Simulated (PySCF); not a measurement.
# C2H5B2F2N: core binding energies at several levels of theory, part 3 of 4

PySCF 2.14.0. Atoms count from 0.

### 7 Core holes by ΔSCF: HF, X2C

What the job is given:

```
{"job": {"kind": "xps", "xc": "HF"}, "charge": 0, "multiplicity": 1}
B      2.558403     0.650626     0.154240
N      1.135776     0.085774     0.185745
C      0.072045    -0.352906     0.205502
C     -1.260724    -0.908616     0.204418
B     -2.425962     0.149816     0.042205
F     -3.631164    -0.275415    -0.254620
F     -2.234557     1.431039     0.219888
H      3.110626     0.214129     1.155327
H      2.441838     1.867873     0.162929
H      3.054474     0.226203    -0.881408
H     -1.346748    -1.668082    -0.590831
H     -1.432573    -1.448355     1.154167
```

Level: delta-SCF UKS HF, pcX-2 on the ionised atom, pcseg-1 elsewhere, spin-free X2C.

Standard output:

```text
ground state, core basis on atom 0 (B), 154 functions
  cycle   1  E = -381.40711534  |g| = 7.93e-01
  cycle   2  E = -381.52713566  |g| = 5.26e-01
  cycle   3  E = -381.58061967  |g| = 1.12e-01
  cycle   4  E = -381.58395167  |g| = 4.85e-02
  cycle   5  E = -381.58449857  |g| = 8.94e-03
  cycle   6  E = -381.58452653  |g| = 3.17e-03
  cycle   7  E = -381.58453017  |g| = 7.47e-04
  cycle   8  E = -381.58453038  |g| = 1.71e-04
  E(ground) = -381.58453038 Eh
hole in B 1s of atom 0
  cycle   1  E = -374.05481894  |g| = 1.16e+00
  cycle   2  E = -374.37733060  |g| = 4.47e-01
  cycle   3  E = -374.45673682  |g| = 1.28e-01
  cycle   4  E = -374.46308766  |g| = 5.44e-02
  cycle   5  E = -374.46443218  |g| = 1.32e-02
  cycle   6  E = -374.46473063  |g| = 8.81e-03
  cycle   7  E = -374.46496862  |g| = 3.47e-03
  cycle   8  E = -374.46500921  |g| = 1.71e-03
  cycle   9  E = -374.46501759  |g| = 1.47e-03
  cycle  10  E = -374.46502484  |g| = 1.30e-03
  cycle  11  E = -374.46504192  |g| = 8.28e-04
  cycle  12  E = -374.46505066  |g| = 3.37e-04
  E(ion) = -374.46505066 Eh   <S^2> = 0.7854   hole on atom = 1.000   binding energy = 193.731 eV
ground state, core basis on atom 1 (N), 154 functions
  cycle   1  E = -381.60772979  |g| = 3.52e-02
  cycle   2  E = -381.60788791  |g| = 7.69e-03
  cycle   3  E = -381.60789632  |g| = 6.22e-03
  cycle   4  E = -381.60790389  |g| = 6.21e-04
  cycle   5  E = -381.60790406  |g| = 2.27e-04
  E(ground) = -381.60790406 Eh
hole in N 1s of atom 1
  cycle   1  E = -365.93822030  |g| = 1.84e+00
  cycle   2  E = -366.22969316  |g| = 1.19e+00
  cycle   3  E = -366.61977912  |g| = 2.02e-01
  cycle   4  E = -366.63518628  |g| = 5.97e-02
  cycle   5  E = -366.63729886  |g| = 2.55e-02
  cycle   6  E = -366.63891102  |g| = 1.95e-02
  cycle   7  E = -366.64050178  |g| = 1.47e-02
  cycle   8  E = -366.64177746  |g| = 8.78e-03
  cycle   9  E = -366.64208267  |g| = 2.36e-03
  cycle  10  E = -366.64209380  |g| = 1.20e-03
  cycle  11  E = -366.64209747  |g| = 5.33e-04
  cycle  12  E = -366.64209837  |g| = 2.22e-04
  E(ion) = -366.64209837 Eh   <S^2> = 0.9465   hole on atom = 1.000   binding energy = 407.240 eV
ground state, core basis on atom 2 (C), 154 functions
  cycle   1  E = -381.59903769  |g| = 3.67e-02
  cycle   2  E = -381.59915647  |g| = 2.34e-02
  cycle   3  E = -381.59926118  |g| = 5.96e-03
  cycle   4  E = -381.59926901  |g| = 3.92e-04
  E(ground) = -381.59926901 Eh
hole in C 1s of atom 2
  cycle   1  E = -370.23267343  |g| = 1.49e+00
  cycle   2  E = -370.30273317  |g| = 1.12e+00
  cycle   3  E = -370.74972309  |g| = 2.64e-01
  cycle   4  E = -370.77963450  |g| = 7.66e-02
  cycle   5  E = -370.78304148  |g| = 3.24e-02
  cycle   6  E = -370.78520589  |g| = 2.94e-02
  cycle   7  E = -370.78819154  |g| = 2.83e-02
  cycle   8  E = -370.79345046  |g| = 2.55e-02
  cycle   9  E = -370.79367526  |g| = 4.75e-02
  cycle  10  E = -370.80020464  |g| = 9.29e-03
  cycle  11  E = -370.80075184  |g| = 1.17e-03
  cycle  12  E = -370.80075090  |g| = 7.72e-04
  cycle  13  E = -370.80075335  |g| = 2.78e-04
  E(ion) = -370.80075335 Eh   <S^2> = 1.3620   hole on atom = 1.000   binding energy = 293.843 eV
ground state, core basis on atom 3 (C), 154 functions
  cycle   1  E = -381.59227834  |g| = 2.62e-02
  cycle   2  E = -381.59234799  |g| = 4.50e-03
  cycle   3  E = -381.59235290  |g| = 2.03e-03
  cycle   4  E = -381.59235383  |g| = 5.62e-04
  cycle   5  E = -381.59235392  |g| = 2.87e-04
  E(ground) = -381.59235392 Eh
hole in C 1s of atom 3
  cycle   1  E = -370.25764667  |g| = 1.49e+00
  cycle   2  E = -370.61281759  |g| = 7.38e-01
  cycle   3  E = -370.78896982  |g| = 1.62e-01
  cycle   4  E = -370.79752125  |g| = 7.71e-02
  cycle   5  E = -370.80006998  |g| = 1.58e-02
  cycle   6  E = -370.80042239  |g| = 9.71e-03
  cycle   7  E = -370.80060932  |g| = 4.95e-03
  cycle   8  E = -370.80067017  |g| = 2.81e-03
  cycle   9  E = -370.80069351  |g| = 2.57e-03
  cycle  10  E = -370.80071669  |g| = 2.47e-03
  cycle  11  E = -370.80079087  |g| = 2.19e-03
  cycle  12  E = -370.80095460  |g| = 1.28e-03
  cycle  13  E = -370.80100210  |g| = 5.07e-04
  cycle  14  E = -370.80100306  |g| = 2.94e-04
  E(ion) = -370.80100306 Eh   <S^2> = 0.8206   hole on atom = 1.000   binding energy = 293.648 eV
ground state, core basis on atom 4 (B), 154 functions
  cycle   1  E = -381.59750084  |g| = 3.79e-02
  cycle   2  E = -381.59771500  |g| = 9.31e-03
  cycle   3  E = -381.59772693  |g| = 4.75e-03
  cycle   4  E = -381.59773103  |g| = 9.92e-04
  cycle   5  E = -381.59773125  |g| = 3.58e-04
  E(ground) = -381.59773125 Eh
hole in B 1s of atom 4
  cycle   1  E = -373.81864233  |g| = 1.15e+00
  cycle   2  E = -373.12012081  |g| = 1.21e+00
  cycle   3  E = -374.04842016  |g| = 4.48e-01
  cycle   4  E = -374.15229996  |g| = 1.84e-01
  cycle   5  E = -374.16774094  |g| = 8.76e-02
  cycle   6  E = -374.17405902  |g| = 2.03e-02
  cycle   7  E = -374.17450057  |g| = 6.61e-03
  cycle   8  E = -374.17455658  |g| = 3.37e-03
  cycle   9  E = -374.17457276  |g| = 2.06e-03
  cycle  10  E = -374.17458399  |g| = 1.33e-03
  cycle  11  E = -374.17459020  |g| = 1.06e-03
  cycle  12  E = -374.17459431  |g| = 9.85e-04
  cycle  13  E = -374.17460015  |g| = 9.07e-04
  cycle  14  E = -374.17461088  |g| = 7.66e-04
  cycle  15  E = -374.17462423  |g| = 5.37e-04
  cycle  16  E = -374.17463088  |g| = 3.54e-04
  E(ion) = -374.17463088 Eh   <S^2> = 0.7753   hole on atom = 1.000   binding energy = 201.993 eV
ground state, core basis on atom 5 (F), 154 functions
  cycle   1  E = -381.64715603  |g| = 3.95e-02
  cycle   2  E = -381.64725214  |g| = 9.75e-03
  cycle   3  E = -381.64726322  |g| = 4.86e-03
  cycle   4  E = -381.64726675  |g| = 5.89e-04
  cycle   5  E = -381.64726685  |g| = 3.21e-04
  E(ground) = -381.64726685 Eh
hole in F 1s of atom 5
  cycle   1  E = -355.26074901  |g| = 2.56e+00
  cycle   2  E = -355.92825066  |g| = 1.13e+00
  cycle   3  E = -356.13107146  |g| = 8.24e-02
  cycle   4  E = -356.13275903  |g| = 2.25e-02
  cycle   5  E = -356.13296690  |g| = 1.16e-02
  cycle   6  E = -356.13304142  |g| = 3.52e-03
  cycle   7  E = -356.13304901  |g| = 1.56e-03
  cycle   8  E = -356.13305024  |g| = 4.74e-04
  E(ion) = -356.13305024 Eh   <S^2> = 0.7602   hole on atom = 1.000   binding energy = 694.277 eV
```

It took 34 s on 1 thread of Arm Neoverse V1, shared host; peak memory 0.56 GiB.

Binding energies by hole, beside the orbital energy of the ground state; the difference holds orbital relaxation and, for a density functional, its self-interaction error:

```tsv
hole	stands for	environment	ΔSCF (eV)	−ε (eV)	⟨S²⟩
B1s on B0	B0	boron bonded to N, 3 H	193.73	204.9	0.785
N1s on N1	N1	donor nitrogen of a Lewis adduct	407.24 (doubtful)	426.4	0.947
C1s on C2	C2	nitrilium-type carbon	293.84 (doubtful)	309.3	1.362
C1s on C3	C3	sp3 CH2 bonded to B, α to a nitrile	293.65	308.4	0.821
B1s on B4	B4	boron bonded to C, 2 F	201.99	211.7	0.775
F1s on F5	F5, F6	fluorine bonded to B	694.28	718.0	0.760
```

Each hole run stands for the others of its class of like atoms.

Doubtful: the ion did not converge, its hole moved, or its ⟨S²⟩ is well above 0.75.

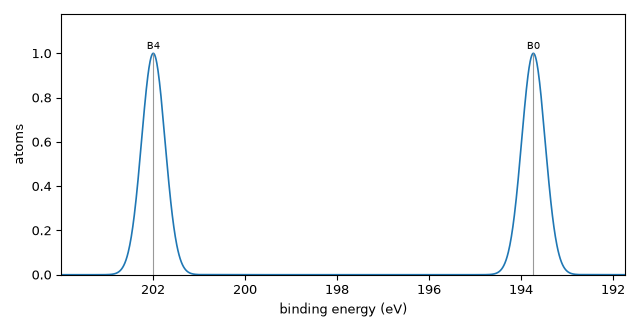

The B1s photoelectron lines, weighted by the number of atoms. Lines are broadened to a width of 0.60 eV (Gaussian).

### 8 Core-electron binding energies: SCAN, X2C

Same as in step 7 but for these lines:

```diff
@@ -1,2 +1,2 @@
-{"job": {"kind": "xps", "xc": "HF"}, "charge": 0, "multiplicity": 1}
+{"job": {"kind": "xps", "basis": "pcX-1"}, "charge": 0, "multiplicity": 1}
 B      2.558403     0.650626     0.154240
```

With the program's defaults for keys left out, this is: delta-SCF UKS SCAN, pcX-1 on the ionised atom, pcseg-1 elsewhere, spin-free X2C.

Standard output:

```text
ground state, core basis on atom 0 (B), 133 functions
  cycle   1  E = -383.35984227  |g| = 7.21e-01
  cycle   2  E = -382.96176467  |g| = 1.51e+00
  cycle   3  E = -383.45388946  |g| = 3.42e-01
  cycle   4  E = -383.48009051  |g| = 1.02e-01
  cycle   5  E = -383.48205939  |g| = 3.10e-02
  cycle   6  E = -383.48230479  |g| = 6.06e-03
  cycle   7  E = -383.48231255  |g| = 2.35e-03
  cycle   8  E = -383.48231369  |g| = 6.93e-04
  cycle   9  E = -383.48231407  |g| = 2.64e-04
  E(ground) = -383.48246619 Eh
hole in B 1s of atom 0
  cycle   1  E = -375.94346143  |g| = 1.17e+00
  cycle   2  E = -375.58142851  |g| = 1.28e+00
  cycle   3  E = -376.22799127  |g| = 5.16e-01
  cycle   4  E = -376.28374372  |g| = 3.90e-01
  cycle   5  E = -376.35185111  |g| = 4.55e-02
  cycle   6  E = -376.35271155  |g| = 1.59e-02
  cycle   7  E = -376.35283739  |g| = 5.83e-03
  cycle   8  E = -376.35285594  |g| = 3.31e-03
  cycle   9  E = -376.35286108  |g| = 1.39e-03
  cycle  10  E = -376.35286347  |g| = 7.96e-04
  cycle  11  E = -376.35286308  |g| = 3.41e-04
  E(ion) = -376.35499771 Eh   <S^2> = 0.7673   hole on atom = 1.000   binding energy = 193.948 eV
ground state, core basis on atom 1 (N), 133 functions
  cycle   1  E = -383.48601797  |g| = 3.96e-02
  cycle   2  E = -383.48442979  |g| = 9.37e-02
  cycle   3  E = -383.48622777  |g| = 1.32e-02
  cycle   4  E = -383.48626437  |g| = 5.99e-03
  cycle   5  E = -383.48627586  |g| = 7.95e-04
  cycle   6  E = -383.48627409  |g| = 2.11e-04
  E(ground) = -383.48337634 Eh
hole in N 1s of atom 1
  cycle   1  E = -367.82069142  |g| = 1.86e+00
  cycle   2  E = -366.40830647  |g| = 2.36e+00
  cycle   3  E = -368.31334424  |g| = 5.91e-01
  cycle   4  E = -367.28331649  |g| = 1.41e+00
  cycle   5  E = -368.49615115  |g| = 2.14e-01
  cycle   6  E = -368.49719758  |g| = 2.04e-01
  cycle   7  E = -368.52450155  |g| = 4.52e-02
  cycle   8  E = -368.52564669  |g| = 1.71e-02
  cycle   9  E = -368.52590863  |g| = 7.32e-03
  cycle  10  E = -368.52607801  |g| = 5.54e-03
  cycle  11  E = -368.52619162  |g| = 3.58e-03
  cycle  12  E = -368.52620822  |g| = 2.15e-03
  cycle  13  E = -368.52621201  |g| = 9.13e-04
  cycle  14  E = -368.52621297  |g| = 3.90e-04
  E(ion) = -368.52349152 Eh   <S^2> = 0.8268   hole on atom = 1.000   binding energy = 407.079 eV
ground state, core basis on atom 2 (C), 133 functions
  cycle   1  E = -383.48174368  |g| = 6.68e-02
  cycle   2  E = -383.47487078  |g| = 1.87e-01
  cycle   3  E = -383.48262033  |g| = 1.07e-02
  cycle   4  E = -383.48264696  |g| = 4.55e-03
  cycle   5  E = -383.48265209  |g| = 1.41e-03
  cycle   6  E = -383.48265291  |g| = 3.62e-04
  E(ground) = -383.48319497 Eh
hole in C 1s of atom 2
  cycle   1  E = -372.13790295  |g| = 1.51e+00
  cycle   2  E = -368.37615277  |g| = 2.66e+00
  cycle   3  E = -372.30757160  |g| = 7.89e-01
  cycle   4  E = -372.59062764  |g| = 5.28e-01
  cycle   5  E = -372.62152756  |g| = 4.20e-01
  cycle   6  E = -372.70961170  |g| = 4.50e-02
  cycle   7  E = -372.71051761  |g| = 2.77e-02
  cycle   8  E = -372.71086742  |g| = 9.90e-03
  cycle   9  E = -372.71095415  |g| = 4.61e-03
  cycle  10  E = -372.71098824  |g| = 2.41e-03
  cycle  11  E = -372.71100210  |g| = 1.20e-03
  cycle  12  E = -372.71100300  |g| = 8.07e-04
  cycle  13  E = -372.71100288  |g| = 1.72e-04
  E(ion) = -372.71064938 Eh   <S^2> = 0.8316   hole on atom = 1.000   binding energy = 293.136 eV
ground state, core basis on atom 3 (C), 133 functions
  cycle   1  E = -383.48258527  |g| = 4.72e-02
  cycle   2  E = -383.48125749  |g| = 8.79e-02
  cycle   3  E = -383.48288596  |g| = 2.81e-02
  cycle   4  E = -383.48306610  |g| = 4.25e-03
  cycle   5  E = -383.48306985  |g| = 1.96e-03
  cycle   6  E = -383.48307048  |g| = 2.18e-04
  E(ground) = -383.48208673 Eh
hole in C 1s of atom 3
  cycle   1  E = -372.14994007  |g| = 1.51e+00
  cycle   2  E = -366.25448902  |g| = 3.13e+00
  cycle   3  E = -372.01860005  |g| = 1.03e+00
  cycle   4  E = -372.45602885  |g| = 7.53e-01
  cycle   5  E = -372.53722630  |g| = 4.86e-01
  cycle   6  E = -372.69906354  |g| = 1.12e-01
  cycle   7  E = -372.70591547  |g| = 3.81e-02
  cycle   8  E = -372.70665748  |g| = 1.66e-02
  cycle   9  E = -372.70674914  |g| = 5.16e-03
  cycle  10  E = -372.70676523  |g| = 2.31e-03
  cycle  11  E = -372.70677287  |g| = 1.96e-03
  cycle  12  E = -372.70677621  |g| = 1.01e-03
  cycle  13  E = -372.70677929  |g| = 3.88e-04
  E(ion) = -372.70506680 Eh   <S^2> = 0.7681   hole on atom = 1.000   binding energy = 293.258 eV
ground state, core basis on atom 4 (B), 133 functions
  cycle   1  E = -383.48347748  |g| = 3.40e-02
  cycle   2  E = -383.48322904  |g| = 4.21e-02
  cycle   3  E = -383.48356169  |g| = 2.27e-02
  cycle   4  E = -383.48366921  |g| = 6.65e-03
  cycle   5  E = -383.48367939  |g| = 1.62e-03
  cycle   6  E = -383.48368085  |g| = 2.47e-04
  E(ground) = -383.48324890 Eh
hole in B 1s of atom 4
  cycle   1  E = -375.72001905  |g| = 1.16e+00
  cycle   2  E = -369.75452898  |g| = 2.67e+00
  cycle   3  E = -375.66407851  |g| = 8.33e-01
  cycle   4  E = -375.92354081  |g| = 6.18e-01
  cycle   5  E = -375.12370265  |g| = 8.15e-01
  cycle   6  E = -376.04617314  |g| = 2.34e-01
  cycle   7  E = -376.09557081  |g| = 1.09e-01
  cycle   8  E = -376.01089451  |g| = 3.11e-01
  cycle   9  E = -376.02032553  |g| = 2.85e-01
  cycle  10  E = -376.03149699  |g| = 2.69e-01
  cycle  11  E = -376.04509548  |g| = 2.50e-01
  cycle  12  E = -376.03072599  |g| = 2.71e-01
  cycle  13  E = -376.02425220  |g| = 2.81e-01
  cycle  14  E = -376.06399966  |g| = 2.22e-01
  cycle  15  E = -376.05668462  |g| = 2.35e-01
  cycle  16  E = -376.03904380  |g| = 2.56e-01
  cycle  17  E = -376.03641358  |g| = 2.59e-01
  cycle  18  E = -376.00526898  |g| = 3.41e-01
  cycle  19  E = -376.05853656  |g| = 2.12e-01
  cycle  20  E = -376.09887185  |g| = 1.27e-01
  cycle  21  E = -376.09748525  |g| = 1.34e-01
  cycle  22  E = -376.11449609  |g| = 3.33e-02
  cycle  23  E = -376.11238371  |g| = 5.38e-02
  cycle  24  E = -376.10789082  |g| = 8.61e-02
  cycle  25  E = -376.11284286  |g| = 5.04e-02
  cycle  26  E = -376.11544938  |g| = 9.05e-03
  cycle  27  E = -376.11549513  |g| = 6.13e-03
  cycle  28  E = -376.11553210  |g| = 1.99e-03
  cycle  29  E = -376.11553578  |g| = 1.22e-03
  cycle  30  E = -376.11553560  |g| = 6.38e-04
  cycle  31  E = -376.11553687  |g| = 7.83e-04
  cycle  32  E = -376.11553753  |g| = 3.27e-04
  E(ion) = -376.11795913 Eh   <S^2> = 1.2113   hole on atom = 1.000   binding energy = 200.420 eV
ground state, core basis on atom 5 (F), 133 functions
  cycle   1  E = -383.48034104  |g| = 3.56e-02
  cycle   2  E = -383.48032448  |g| = 1.93e-02
  cycle   3  E = -383.48030640  |g| = 2.03e-02
  cycle   4  E = -383.48037799  |g| = 7.35e-03
  cycle   5  E = -383.48038936  |g| = 1.95e-03
  cycle   6  E = -383.48038869  |g| = 1.90e-04
  E(ground) = -383.48200553 Eh
hole in F 1s of atom 5
  cycle   1  E = -357.06960607  |g| = 2.57e+00
  cycle   2  E = -352.36085239  |g| = 2.82e+00
  cycle   3  E = -344.24475654  |g| = 3.64e+00
  cycle   4  E = -357.45639949  |g| = 9.56e-01
  cycle   5  E = -357.77532799  |g| = 6.82e-01
  cycle   6  E = -357.90185536  |g| = 2.53e-01
  cycle   7  E = -357.91871955  |g| = 1.80e-01
  cycle   8  E = -357.93228421  |g| = 3.31e-02
  cycle   9  E = -357.93262584  |g| = 1.76e-02
  cycle  10  E = -357.93285888  |g| = 4.18e-03
  cycle  11  E = -357.93286871  |g| = 1.44e-03
  cycle  12  E = -357.93286974  |g| = 3.96e-04
  E(ion) = -357.94177748 Eh   <S^2> = 0.7562   hole on atom = 1.000   binding energy = 694.985 eV
```

It took 38 s on 1 thread of Arm Neoverse V1, shared host; peak memory 0.56 GiB.

The holes in one table. −ε is the ground-state orbital energy:

```tsv
hole	stands for	environment	ΔSCF (eV)	−ε (eV)	⟨S²⟩
B1s on B0	B0	boron bonded to N, 3 H	193.95	178.2	0.767
N1s on N1	N1	donor nitrogen of a Lewis adduct	407.08	388.1	0.827
C1s on C2	C2	nitrilium-type carbon	293.14	276.3	0.832
C1s on C3	C3	sp3 CH2 bonded to B, α to a nitrile	293.26	276.0	0.768
B1s on B4	B4	boron bonded to C, 2 F	200.42 (doubtful)	184.3	1.211
F1s on F5	F5, F6	fluorine bonded to B	694.99	668.1	0.756
```

Each hole run stands for the others of its class of like atoms.

Doubtful: the ion did not converge, its hole moved, or its ⟨S²⟩ is well above 0.75.

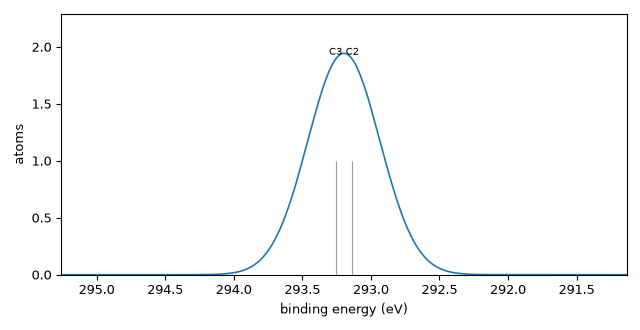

The C1s photoelectron lines, weighted by the number of atoms. Lines are broadened to a width of 0.60 eV (Gaussian).

(Part 3 of 4 ends here.)
